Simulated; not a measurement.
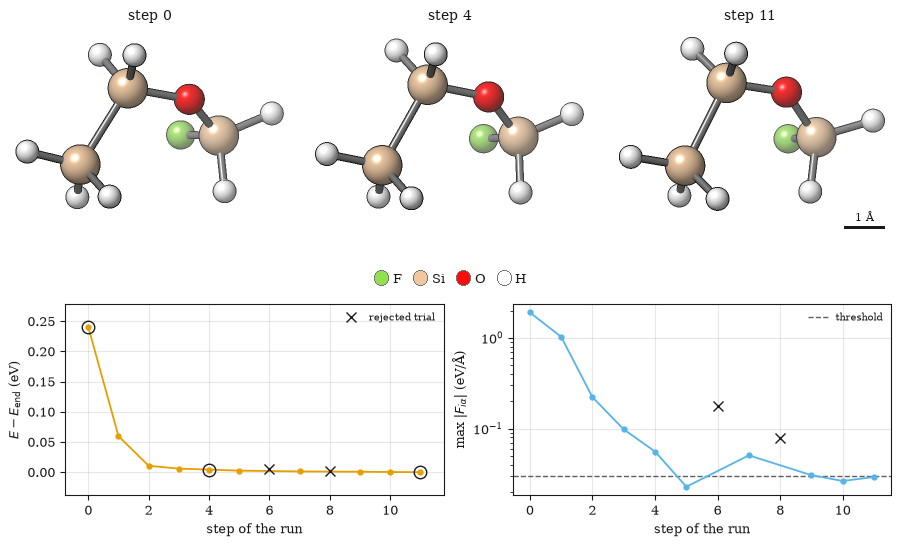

Frames of a relaxation of Si3H7OF (coarse preliminary run), marked on the history of the run. A ball-and-stick model, seen at a tilt.

The start comes from a force field.

These are results of RKS PBE-D4/def2-SVP, not measurements. Settings: force threshold 0.03 eV/Å; at most 200 steps.

What happens along the run?

After 9 accepted moves (11 points after the start) the energy has fallen by 0.241 eV. Largest force component: 1.9 eV/Å at the start, 0.029 eV/Å at the end. The line search rejected the trial steps at points 6, 8 of the run, counted from 0. The forces were under the threshold at step 5 (counted from 0), but the run went on from there. The largest move after the best rigid fit is that of an H atom, 0.38 Å. Largest moves by element: H 0.38 Å, F 0.28 Å, O 0.24 Å, Si 0.15 Å. Among the contacts that change: Si–Si 2.286 → 2.361 Å, F–Si 1.571 → 1.636 Å, H–Si 1.457 → 1.507 Å, O–Si 1.631 → 1.658 Å. Bond angles that change, for instance: O–Si–H 104.5° → 109.3°, F–Si–O 105.3° → 109.5°, H–Si–H 110.0° → 113.5°. Among other motions, groups turn about O–Si by about 25°. The run took 9 s on 4 threads of Intel Xeon Platinum 8559C, on a shared host. From step 0 to 4: the F atom moves most (0.16 Å), energy −0.236 eV. From step 4 to 11: an H atom moves most (0.28 Å), energy −0.004 eV.
